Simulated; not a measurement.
## Abstraction of H: C2H2Cl2Si + CH2N → C2HCl2Si + CH3N

Species: C2H2Cl2Si `C#C[SiH](Cl)Cl`, singlet; CH2N `C=[N]`, doublet; C2HCl2Si `C#C[Si](Cl)Cl`, doublet; CH3N (methanimine) `C=N`, singlet. A radical takes H: the energy is the difference in strength between the Si–H bond broken and the N–H bond made.

Shapes, held fixed at every level: PBE0-D4/def2-TZVP. Programs: an electronic-structure code. The zero-point and thermal change to 298 K, harmonic and unscaled (PBE0-D4/def2-TZVP), is +14.5 kJ/mol.

| level | kind | ΔH(298 K) (kJ/mol) | core time (sum over the molecules) |
| --- | --- | --- | --- |
| HF/def2-TZVPP | Hartree–Fock | +70.5 | – |
| r2SCAN-D4/def2-TZVPP | meta-GGA | +17.3 | 51 s |
| BHLYP-D4/def2-TZVPP | global hybrid | +33.8 | 40 s |
| PBE0-D4/def2-TZVPP | global hybrid | +11.5 | 34 s |
| r2SCAN0-D4/def2-TZVPP | global hybrid | +22.8 | 61 s |
| wB97M-V/def2-TZVPP | range-separated hybrid | +25.0 | 1.8 min |
| B2PLYP/def2-TZVPP | double hybrid | +18.4 | 50 s |

B2PLYP/def2-TZVPP gives ΔH(298 K) = +18.4 kJ/mol; the levels span +11.5 to +70.5. The median of the levels is +22.8. No measured value is set beside it here. Spin contamination: CH2N (⟨S²⟩ up to 0.93), C2HCl2Si (⟨S²⟩ up to 0.80). Open shells run unrestricted. Core time is wall time times threads, on shared x86 and Arm servers, and rough.

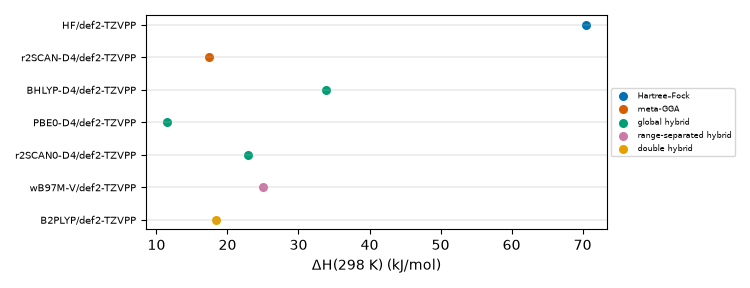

The values of the table, level by level.

Timing: 32 timed runs behind this (inputs of 4 to 7 atoms) took 0.8 s to 4.8 min of wall time each (median 5.1 s), on 2 to 4 threads of AMD EPYC 7R13 or Arm Neoverse V2 (where recorded). Among them: PBE0-D4/def2-TZVPP single point (4 runs), 0.8 to 8 s each; PBE0-D4/def2-TZVP vibrational analysis (4 runs), 4.1 s to 4.8 min each. Each time covers all that its run computed. Some hosts were shared, and the program was a development build.
